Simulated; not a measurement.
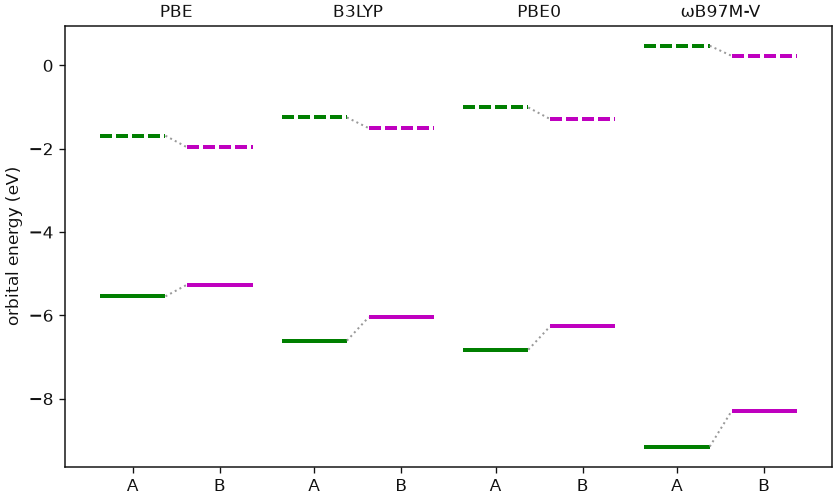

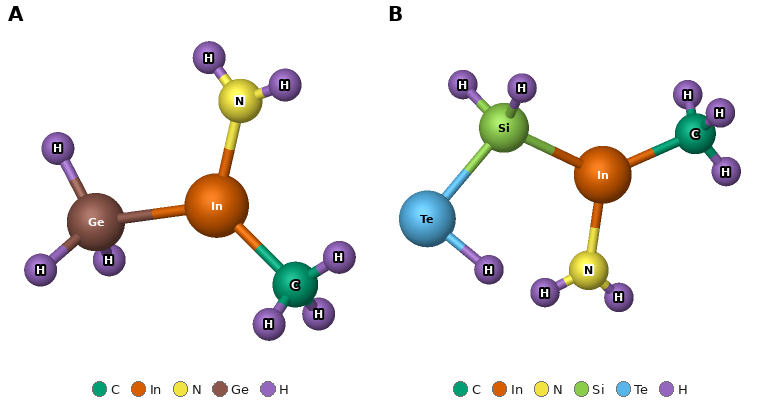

One change: A, CH₈GeInN (SMILES [CH3][In]([NH2])[GeH3]), becomes B, CH₈InNSiTe (SMILES [CH3][In]([NH2])[SiH2][TeH]). GeH₃ on In is replaced by SiH₃Te (bound through Si). HOMO (solid) and LUMO (dashed) computed in def2-TZVPP at PBE0-D4/def2-TZVP geometries, both minima by their frequencies, gas phase. Empty levels above zero depend strongly on the basis.

### What does the change do to HOMO and LUMO?

PBE: the HOMO rises by 0.28 eV, the LUMO falls by 0.28 eV, and the separation goes from 3.86 to 3.29 eV. B3LYP: the HOMO rises by 0.56 eV, the LUMO falls by 0.26 eV, and the separation goes from 5.36 to 4.54 eV. PBE0: the HOMO rises by 0.56 eV, the LUMO falls by 0.28 eV, and the separation goes from 5.82 to 4.98 eV. ωB97M-V: the HOMO rises by 0.85 eV, the LUMO falls by 0.24 eV, and the separation goes from 9.62 to 8.53 eV.

### Do the functionals agree on the effect?

They agree on the direction for both levels; the HOMO shift lies between 0.28 and 0.85 eV and the LUMO shift between −0.28 and −0.24 eV, while the separations themselves differ by up to 5.8 eV between functionals.

Known limits of this run: core potentials past krypton; spin-orbit coupling is left out, and with In and Te it can shift these values; one conformer of each flexible molecule.
